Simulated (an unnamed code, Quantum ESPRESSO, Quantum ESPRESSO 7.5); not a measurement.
# 1T-PtSe2, 1 layer: simulated STM images

Wanted: constant-height and constant-current maps of 1T-PtSe2, 1 layer.

Calculated with Quantum ESPRESSO 7.5; plane-wave DFT, LDA, GBRV ultrasoft pseudopotentials (geometry and cross-check by the unnamed code with PAW datasets; geometry under PBE).

### Step 1. The structure

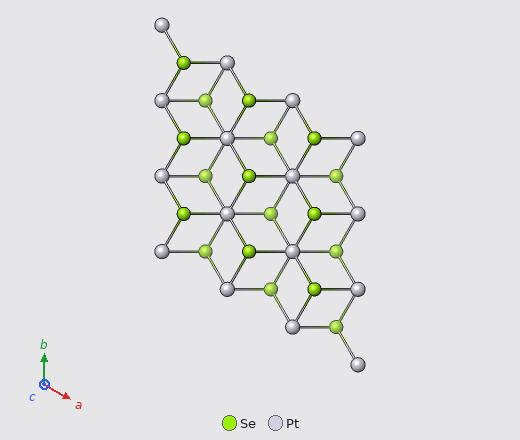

The cell as given, from above (selenium green, platinum light grey). 3×3×1 cells are drawn. Some periodic images of atoms are drawn too.

The cell holds 3 atoms: 2 Se and 1 Pt. Its edges and angles: a = 3.750 Å, b = 3.750 Å, c = 18.268 Å, α = 90.0°, β = 90.0°, γ = 120.0°. It derives from PtSe2. Vacuum lies along c.

### Step 2. Relaxation with the unnamed code

The geometry comes first, from a plane-wave PAW code, so that the later runs on this slab share one structure.

File input.yaml:

```yaml
crystal:
  lattice:
    - [3.75, 0.0, 0.0]
    - [-1.875, 3.2475952642, 0.0]
    - [0.0, 0.0, 18.2677177955]
  atoms:
    - { symbol: Se, position: [0.6666666667, 0.3333333333, 0.4379310043] }
    - { symbol: Pt, position: [0.0, 0.0, 0.5] }
    - { symbol: Se, position: [0.3333333333, 0.6666666667, 0.5620689957] }
kpoints:
  mp_grid: { grid: [12, 12, 1] }
hamiltonian:
  xc: pbe
scf:
  occupations: { method: fermi_dirac, width: 0.05 }
  convergence: { dr2_threshold: 1.0e-08 }
relax:
  f_tol: 0.02
output:
  write_potential: true
  write_density: true
  volumetric_format: npy
```

On the command line:

```bash
$ dft run input.yaml --threads 4 --pin off --max-ram 8192MiB --backend cpu --events-out ev --progress --plain --runs-dir out
```

Numbers of over 12 decimals in the logs are rounded to 6 here.

Log:

```text
Engine: dft, aarch64-unknown-linux-gnu
Pseudopotentials: kind: paw
Pseudopotential: Se, paw, valence charge 16, recommended cutoff 420 eV (normal), Se.paw
Pseudopotential: Pt, paw, valence charge 18, recommended cutoff 420 eV (normal), Pt.paw
Functional definition: PBE
  parameter kappa = 0.804
  parameter beta = 0.066725
  exchange = pbe_x(kappa = kappa, mu = beta*pi^2/3)
  correlation = pbe_c(beta = beta)
Crystal: 3 atoms, lattice volume = 222.473 Å³
Basis set: ecut = 420 eV, 4357 PW (Γ), exchange–correlation on 54×54×250 points (8 copies of the dense FFT grid, shifted against one another)
Bands: 30, of which v1, the nominal top of the filled ones, is band 25 counted from 1 (24 counted from 0)
Symmetry: 12 space group operations
Space group: P-3m1 (ITA 164), of the structure as read, at distance tolerance 6.1e-5 Å
k-points: 19 of 144
Non-local potential: Se, projectors of the file, l = 0: 2, l = 1: 2, l = 2: 3, l = 3: 1
Non-local potential: Pt, projectors of the file, l = 0: 3, l = 1: 2, l = 2: 2, l = 3: 1
PAW form: soft (Blöchl's): semilocal exchange-correlation on the pseudo side does not see the compensation charge
PAW one-centre angular grid: Se, 590 points (default); XC on 64 Gauss nodes
PAW one-centre angular grid: Pt, 590 points (default); XC on 64 Gauss nodes
Initial density: superposition of atomic densities (neutral atoms: chi_scale 0, normalization atom), corrected by the library's trained network
Initial wavefunctions: pseudopotential atomic-orbital guess
Functional: x = pbe(κ = 0.804, μ = 0.219515), c = pbe(β = 0.066725)
SCF iter   1: F=—  HF=-23461.996115 eV  |F-HF|=—  |Δ(HF+E_count)|=         —  Δρ=1.93e-3  dr2=8.35e-3  ethr=1.77e-3  ⟨swp⟩=8.1  Hψ=2705  notcnv=0
preconditioner: auto → Resta (q_TF=auto, 2.127 Å⁻¹)  ε∞=2.4  [insulator: Δε(μ)=1.152 eV  Ē_g=9.911 eV  σ=0.050 eV  W_gap=1.00  n_scr=42 (ndim 8)  ℏωp=11.7 eV  f_vac=0.700  D(μ)=0.00/eV (n_scr^D=0)  ε∞_Penn≈2.4  vacuum switching on, ρ_ref=7.1e-3 e/Å³]
SCF iter   2: F=—  HF=-23461.993148 eV  |F-HF|=—  |Δ(HF+E_count)|=   2.97e-3  Δρ=8.62e-4  dr2=1.65e-3  ethr=1.67e-5  ⟨swp⟩=2.0  Hψ=1014  notcnv=0  defer=5
SCF iter   3: F=—  HF=-23461.993124 eV  |F-HF|=—  |Δ(HF+E_count)|=   2.39e-5  Δρ=4.42e-4  dr2=7.36e-4  ethr=3.30e-6  ⟨swp⟩=2.0  Hψ=844  notcnv=0  defer=5
SCF iter   4: F=—  HF=-23461.992997 eV  |F-HF|=—  |Δ(HF+E_count)|=   1.27e-4  Δρ=1.21e-4  dr2=2.71e-5  ethr=1.47e-6  ⟨swp⟩=2.0  Hψ=724  notcnv=0  defer=5
SCF iter   5: F=—  HF=-23461.992999 eV  |F-HF|=—  |Δ(HF+E_count)|=   2.85e-6  Δρ=2.71e-5  dr2=1.47e-6  ethr=5.43e-8  ⟨swp⟩=3.1  Hψ=1229  notcnv=0  defer=5
SCF iter   6: F=—  HF=-23461.992969 eV  |F-HF|=—  |Δ(HF+E_count)|=   3.06e-5  Δρ=9.80e-6  dr2=1.50e-7  ethr=2.95e-9  ⟨swp⟩=2.0  Hψ=767  notcnv=0  defer=6
SCF iter   7: F=-23461.992969 eV  HF=-23461.992969 eV  |F-HF|=4.73e-10  |Δ(HF+E_count)|=   1.09e-7  Δρ=1.13e-6  dr2=2.61e-9  ethr=2.00e-11  ⟨swp⟩=8.0  Hψ=3950  notcnv=0
SCF 1 converged in 7 iterations: F = -23461.992969 eV  dr2 = 2.61e-9
  greatest PAW one-centre occupation: 1.000 electrons in one spin orbital (limit 2), on the Pt atom at site 1 (counted from 0), in its partial waves of l = 0
relax step   1: F+E_penalty+E_count = -23461.99296897 eV  Δ(F+E_penalty+E_count) = +0.000e0 eV  max|allowed force component| = 2.195e0 eV/Å  Δτ_max = 0.0000 Å  (7 SCF iters, accepted)
Initial density: handed on by an earlier stage of this run
Initial wavefunctions: those handed on with the density
iter 1 solved again at ethr=1.18e-4 eV; its pass at ethr=3.10e-3 eV (dr2=5.91e-2 eV) is discarded
SCF iter   1: F=—  HF=-23462.362655 eV  |F-HF|=—  |Δ(HF+E_count)|=         —  Δρ=7.03e-3  dr2=6.02e-2  ethr=1.18e-4  ⟨swp⟩=1.7  Hψ=2674  notcnv=0  defer=4
preconditioner: auto → Resta (q_TF=auto, 2.127 Å⁻¹)  ε∞=2.6  [insulator: Δε(μ)=1.349 eV  Ē_g=9.246 eV  σ=0.050 eV  W_gap=1.00  n_scr=42 (ndim 8)  ℏωp=11.7 eV  f_vac=0.678  D(μ)=0.00/eV (n_scr^D=0)  ε∞_Penn≈2.6  vacuum switching on, ρ_ref=6.2e-3 e/Å³]
SCF iter   2: F=—  HF=-23462.354796 eV  |F-HF|=—  |Δ(HF+E_count)|=   7.86e-3  Δρ=3.76e-3  dr2=1.71e-2  ethr=1.18e-4  ⟨swp⟩=2.6  Hψ=924  notcnv=0  defer=4
SCF iter   3: F=—  HF=-23462.354816 eV  |F-HF|=—  |Δ(HF+E_count)|=   1.93e-5  Δρ=1.81e-3  dr2=7.92e-3  ethr=3.42e-5  ⟨swp⟩=2.0  Hψ=789  notcnv=0  defer=4
SCF iter   4: F=—  HF=-23462.354074 eV  |F-HF|=—  |Δ(HF+E_count)|=   7.41e-4  Δρ=3.71e-4  dr2=2.98e-4  ethr=1.58e-5  ⟨swp⟩=2.0  Hψ=759  notcnv=0  defer=4
SCF iter   5: F=—  HF=-23462.354109 eV  |F-HF|=—  |Δ(HF+E_count)|=   3.48e-5  Δρ=8.26e-5  dr2=1.81e-5  ethr=5.95e-7  ⟨swp⟩=2.1  Hψ=811  notcnv=0  defer=5
SCF iter   6: F=—  HF=-23462.354148 eV  |F-HF|=—  |Δ(HF+E_count)|=   3.93e-5  Δρ=2.58e-5  dr2=1.62e-6  ethr=3.62e-8  ⟨swp⟩=2.0  Hψ=964  notcnv=0  defer=5
SCF iter   7: F=—  HF=-23462.354118 eV  |F-HF|=—  |Δ(HF+E_count)|=   3.02e-5  Δρ=7.77e-6  dr2=1.08e-7  ethr=3.24e-9  ⟨swp⟩=2.0  Hψ=966  notcnv=0  defer=5
SCF iter   8: F=-23462.354118 eV  HF=-23462.354118 eV  |F-HF|=2.23e-9  |Δ(HF+E_count)|=   1.66e-7  Δρ=8.37e-7  dr2=1.58e-9  ethr=2.00e-11  ⟨swp⟩=7.9  Hψ=3770  notcnv=0
SCF 2 converged in 8 iterations: F = -23462.354118 eV  dr2 = 1.58e-9
relax step   2: F+E_penalty+E_count = -23462.35411833 eV  Δ(F+E_penalty+E_count) = -3.611e-1 eV  max|allowed force component| = 2.505e-1 eV/Å  Δτ_max = 0.1959 Å  (8 SCF iters, accepted)
SCF iter   1: F=—  HF=-23462.359999 eV  |F-HF|=—  |Δ(HF+E_count)|=         —  Δρ=8.25e-4  dr2=8.94e-4  ethr=1.69e-5  ⟨swp⟩=4.2  Hψ=1589  notcnv=0  defer=5
preconditioner: auto → Resta (q_TF=auto, 2.127 Å⁻¹)  ε∞=2.6  [insulator: Δε(μ)=1.409 eV  Ē_g=9.286 eV  σ=0.050 eV  W_gap=1.00  n_scr=42 (ndim 8)  ℏωp=11.7 eV  f_vac=0.682  D(μ)=0.00/eV (n_scr^D=0)  ε∞_Penn≈2.6  vacuum switching on, ρ_ref=6.3e-3 e/Å³]
SCF iter   2: F=—  HF=-23462.359882 eV  |F-HF|=—  |Δ(HF+E_count)|=   1.17e-4  Δρ=4.44e-4  dr2=2.71e-4  ethr=1.79e-6  ⟨swp⟩=2.2  Hψ=864  notcnv=0  defer=5
SCF iter   3: F=—  HF=-23462.359877 eV  |F-HF|=—  |Δ(HF+E_count)|=   5.27e-6  Δρ=2.29e-4  dr2=1.20e-4  ethr=5.41e-7  ⟨swp⟩=2.0  Hψ=733  notcnv=0  defer=5
SCF iter   4: F=—  HF=-23462.359865 eV  |F-HF|=—  |Δ(HF+E_count)|=   1.18e-5  Δρ=4.37e-5  dr2=3.88e-6  ethr=2.40e-7  ⟨swp⟩=2.0  Hψ=707  notcnv=0  defer=5
SCF iter   5: F=—  HF=-23462.359856 eV  |F-HF|=—  |Δ(HF+E_count)|=   8.63e-6  Δρ=1.08e-5  dr2=2.73e-7  ethr=7.76e-9  ⟨swp⟩=2.0  Hψ=762  notcnv=0  defer=5
SCF iter   6: F=—  HF=-23462.359857 eV  |F-HF|=—  |Δ(HF+E_count)|=   2.11e-7  Δρ=2.17e-6  dr2=1.25e-8  ethr=5.46e-10  ⟨swp⟩=2.3  Hψ=834  notcnv=0  defer=5
SCF iter   7: F=-23462.359857 eV  HF=-23462.359857 eV  |F-HF|=3.00e-9  |Δ(HF+E_count)|=   2.04e-8  Δρ=8.48e-7  dr2=1.32e-9  ethr=2.00e-11  ⟨swp⟩=8.9  Hψ=3514  notcnv=0
SCF 3 converged in 7 iterations: F = -23462.359857 eV  dr2 = 1.32e-9
relax step   3: F+E_penalty+E_count = -23462.35985659 eV  Δ(F+E_penalty+E_count) = -5.738e-3 eV  max|allowed force component| = 4.979e-3 eV/Å  Δτ_max = 0.0232 Å  (7 SCF iters, accepted)
NSCF: frozen V_eff on 19 k-points
the band table was solved once a step of the walk had ended and its energy, with any forces and stress, was formed, with the checks that follow a solve (3033 applications of the Hamiltonian). They found nothing against the state; the energy, forces and stress were not computed again (output.eigenvalues in the input reference)
SCF converged after 7 iterations
Free energy (F): -23462.359857 eV
Harris-Foulkes:  -23462.359857 eV  (|F-HF|=3.00e-9)
Internal energy: -23462.359856 eV  (E = F + TS)
E sigma→0 (E₀):  -23462.359856 eV
Entropy (-TS):   -0.000000 eV (-0.000 meV/atom)
Fermi energy:    -0.108355 eV
--- Per-component energies (eV) ---
  E_band       = -1602.142488
  E_kinetic    = 872.301308
  E_local      = -41228.296763  (includes V_loc(G=0)·N_el)
  E_nonlocal   = -990.866341
  E_hartree    = 20047.918320
  E_xc         = -469.362261
  E_vxc        = -498.049889  (∫ρ·V_xc dr)
  E_paw        = -13277.743887  (= ΣΔE_a)
  E_vpaw       = 146.928746  (= ΣTr[D̂ρ^β])
  E_aug_tail   = -0.001005  (compensation charges beyond the density's cutoff)
  E_ewald      = 11583.690772
  E_smearing   = -0.000000  (= −TS)
  E_closure    = -0.000000  (closes the sum)
  Σ components = -23462.359857   (vs F -23462.359857, Δ=0.00e0)
--- Forces (eV/Å), atoms counted from 1 ---
  atom   1  Se    -0.00000000     0.00000000    -0.00497868
  atom   2  Pt    -0.00000000     0.00000000     0.00000000
  atom   3  Se    -0.00000000    -0.00000000     0.00497868
  max |Σ_I F_I| component: 4.63e-18 eV/Å
--- Band table (eV; the first three rows and the last of 19) ---
  k-point 0: bands = [... 21 lower, -2.0224, -1.3864, -0.8482, -0.8482, 2.1111, 2.1111, 3.6759, 4.4680, ... 1 higher]
  k-point 1: bands = [... 21 lower, -2.2785, -1.2582, -0.8827, -0.8461, 1.6310, 2.0017, 3.9367, 4.6126, ... 1 higher]
  k-point 2: bands = [... 21 lower, -2.7358, -1.0313, -0.9756, -0.9203, 0.8215, 1.8045, 4.4879, 4.8898, ... 1 higher]
  k-point 18: bands = [... 21 lower, -3.2958, -2.9949, -1.7793, -1.7793, 0.9764, 0.9764, 5.2683, 7.3385, ... 1 higher]
--- Relaxed structure (3 steps of the walk, 3 accepted, 0 SCFs on fresh bases) ---
  F+E_penalty+E_count = -23462.35985659 eV   max|allowed force component| = 4.979e-3 eV/Å
  atoms:
    - { symbol: Se, position: [0.666667, 0.333333, 0.428476] }
    - { symbol: Pt, position: [0, 0, 0.5] }
    - { symbol: Se, position: [0.333333, 0.666667, 0.571524] }
```

The job ended after 4.9 s (4 threads of Arm Neoverse V2, shared host; peak memory 0.57 GiB; 17 s of CPU time).

Relaxation path:

| step | energy less that of the first step (eV) | largest force component (eV/Å) |
| --- | --- | --- |
| 1 | 0.0000 | 2.1954 |
| 2 | -0.3611 | 0.2505 |
| 3 | -0.3669 | 0.0050 |

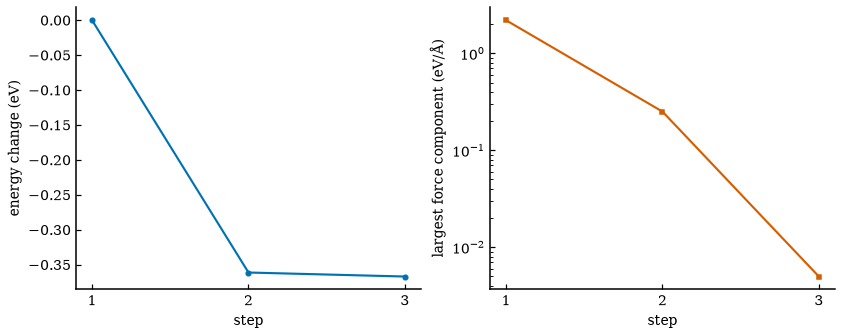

Energy and largest force along the relaxation.

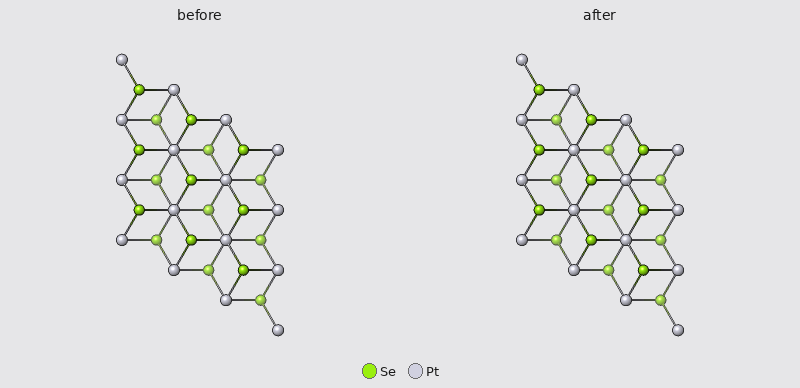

The structure before and after the relaxation, drawn at the same scale.

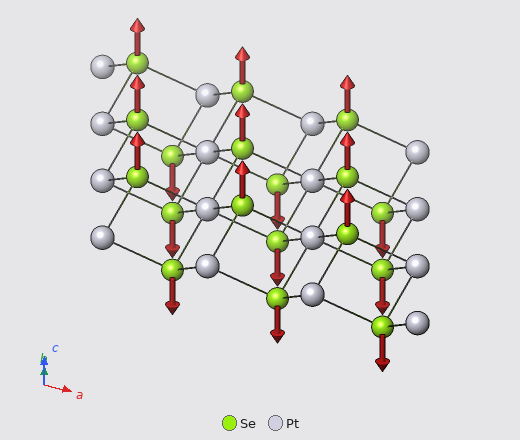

Displacements in the relaxation, exaggerated; the longest in the cell stands for 0.17 Å. 3×3×1 cells are drawn. Some periodic images of atoms are drawn too.

The atoms that moved most (Å):

| atom | dx | dy | dz | length |
| --- | --- | --- | --- | --- |
| Se1 | 0.000 | 0.000 | -0.173 | 0.173 |
| Se3 | 0.000 | 0.000 | 0.173 | 0.173 |

Final coordinates:

```xyz
3
Lattice="3.7500 0.0000 0.0000 -1.8750 3.2476 0.0000 0.0000 0.0000 18.2677" Properties=species:S:1:pos:R:3
Se    1.8750    1.0825    7.8273
Pt    0.0000    0.0000    9.1339
Se    0.0000    2.1651   10.4404
```

The relaxation lowers the energy by 122 meV an atom.

Read from the output:

```
free energy         : -23462.3599 eV
Fermi energy        : -0.1084 eV
gap by band count   : 1.408 eV
symmetry operations : 12
```

(Part 1 of 4 ends here.)

[Logs are printed without paths, hosts, clocks, repeated set-up lines and the standing remarks that a program may print on its own settings, such as how far it seeks lower states.]

[Hosts, paths, dates, database ids (printed as entryN), source tags and the programs' standing remarks are cut or masked in the printed files.]

[Maps of the electrostatic potential energy from the unnamed code leave out the sawtooth potential of an applied field or a dipole correction, so their vacuum need not be flat; planar profiles and work functions include it.]
